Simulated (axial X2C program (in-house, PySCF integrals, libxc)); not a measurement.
**Relativistic diatomic calculation for RaLi⁻**

- system: RaLi⁻, single determinant with Ω = 0.
- method: PBE0, two-component X2C with atomic mean-field Coulomb and Gaunt terms, Ra dyall-acv3z, Li dyall-av3z (cores contracted) (axial X2C program (in-house, PySCF integrals, libxc))

The input:
```
{"zs": [88, 3], "q": -1, "bas": ["dyall-acv3z", "dyall-av3z"], "levels": ["PBE0", "HF", "B97-3"], "cc": true, "r0": 3.34, "thr": -2.0, "nmax": 90, "npts": 10, "nst": 2, "ntry": 6}
```

The line is the task of a batch: nuclear charges, charge, bases, the levels to run, a first guess of the distance and further settings. This report covers PBE0 with spin-orbit coupling. The log is that of the reference distance 4.157 Å, started from orbitals converged before.

The run was one of a batch that the task file lists, launched with:
```bash
python <driver script> task.json out
```

Log:
```
two-component X2C + atomic mean field  PBE0
basis functions 246  fitting functions 1210  grid points 5091
iter        total energy     max residual
   1     -25006.839968233     1.76e-06
   2     -25006.839968234     1.71e-06
converged
one-electron -34069.58123569  Coulomb 9504.91225235  exact exchange -110.72039290  xc functional -339.03614577  nuclear repulsion 33.60663548  atomic mean-field constant -26.02108171
```

The points of the curve:

| R (Å) | E (hartree) | dipole (D; origin at the first atom, positive when the second is positive) | highest filled (eV) | lowest empty (eV) |
| --- | --- | --- | --- | --- |
| 3.908 | −25006.839424 | −8.12 | 0.20 | 1.17 |
| 4.032 | −25006.839851 | −8.77 | 0.18 | 1.17 |
| 4.157 | −25006.839968 | −9.44 | 0.17 | 1.17 |
| 4.303 | −25006.839815 | −10.23 | 0.15 | 1.17 |
| 4.448 | −25006.839430 | −11.04 | 0.14 | 1.17 |

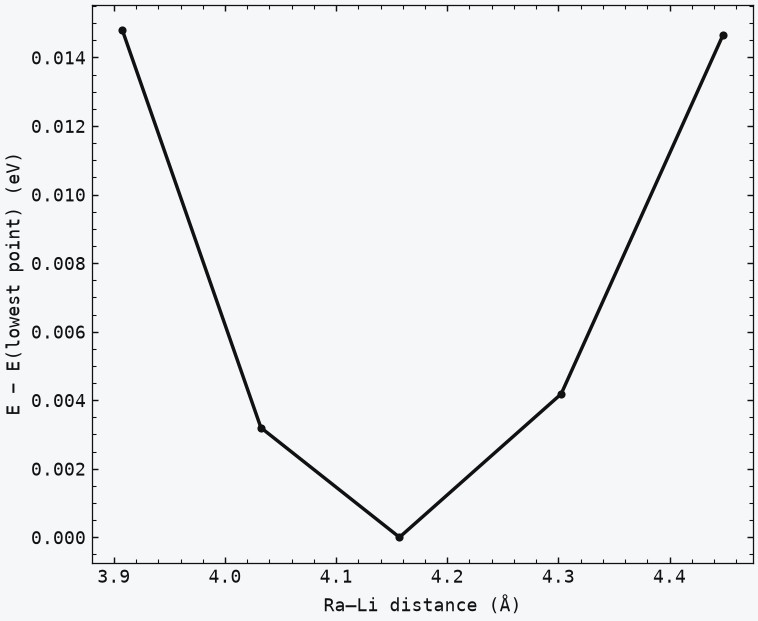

Figure 1. Energy at 5 bond lengths, for one set of occupations held fixed; the line joins the points. A polynomial of degree 3 through 5 points gives rₑ = 4.152 Å, ωₑ = 128.4 cm⁻¹ and Bₑ = 0.1437 cm⁻¹. The minimum lies 0.53 eV below Ra + Li⁻, each computed as one determinant at the same level.

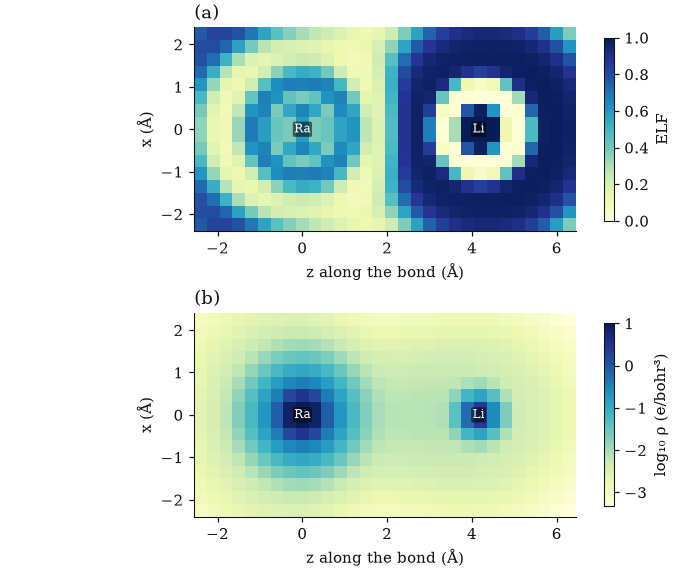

Figure 2. (a) electron localisation function; (b) electron density on a logarithmic scale, in a plane that holds the axis, at 4.16 Å, on points 0.3 Å apart (one half computed, the other mirrored); the structure near the nuclei is finer than these points.

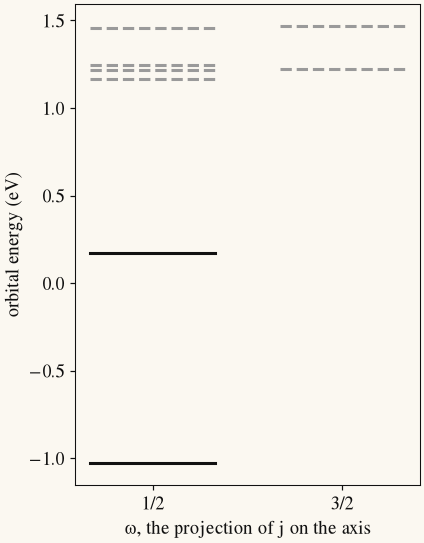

Figure 3. Orbital energies near the frontier at 4.16 Å, filled (solid) and empty (dashed); the Kramers partners at −ω are degenerate and not drawn. The highest filled spinor (1/2; 38 % Ra p, 36 % Li s) lies at 0.17 eV, the lowest empty one (1/2; 87 % Ra p, 7 % Li p) at 1.17 eV. A filled level above zero is held only by the finite basis .

Key numbers:

- outcome: converged; a filled level lies above zero
- bond length rₑ: 4.152 Å
- ωₑ: 128.4 cm⁻¹
- energy at the minimum: −25006.83997 hartree
- depth below the fragments: 0.53 eV
- hardware: 1 thread of Arm Neoverse V1, 24 GiB of memory available, shared host
- wall time: 4 s

Remarks:

The highest filled level (PBE0, up to 0.20 eV) lies above zero. That is common for anions, where the functional's self-interaction leaves the outer electrons unbound; only the finite basis holds them, so such levels depend on it. To bear in mind: 5 of the 10 points asked for were kept.
